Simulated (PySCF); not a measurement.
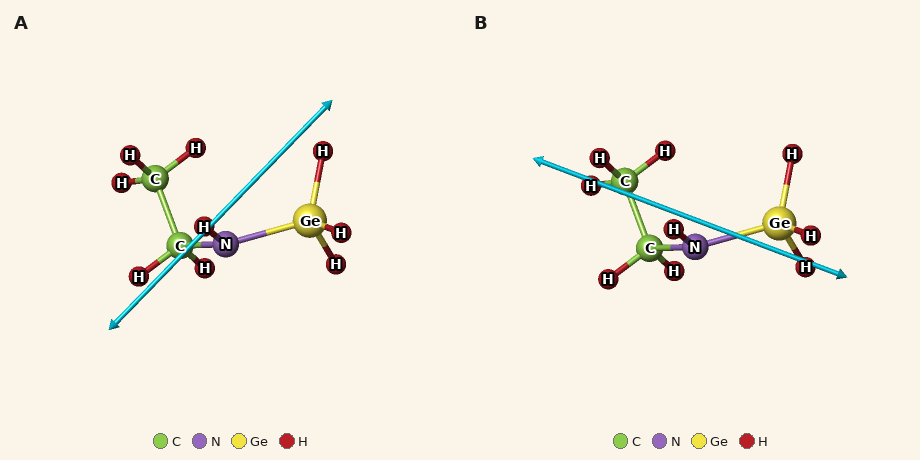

The double arrows show the directions of two transition dipoles from the ground state (lengths mean nothing). The computed structure is the end point of a GFN2-xTB optimisation. No frequency run is at hand to confirm it as a minimum. Method: TDDFT CAM-B3LYP/def2-SVPD, vertical, gas phase, core orbitals frozen in the response (PySCF 2.14.0).

### One belongs to singlet state 2 and one to singlet state 6. Which is which?

A: state 2, 6.62 eV (187 nm), oscillator strength 0.037, mainly HOMO → LUMO+1 (weight 0.69).
B: state 6, 7.55 eV (164 nm), oscillator strength 0.015, mainly HOMO → LUMO+3 (weight 0.56).

The geometry is semi-empirical. Around Ge such bond lengths and angles can be off by a tenth of an ångström or more and by several degrees, and values that hang on the shape move with them.

Time and hardware: the TDDFT CAM-B3LYP/def2-SVPD run behind this (13 atoms in its input) took 27 s of wall time on one thread of Arm Neoverse V1, with a peak memory of 0.72 GiB. The host was shared, so the time is rough.
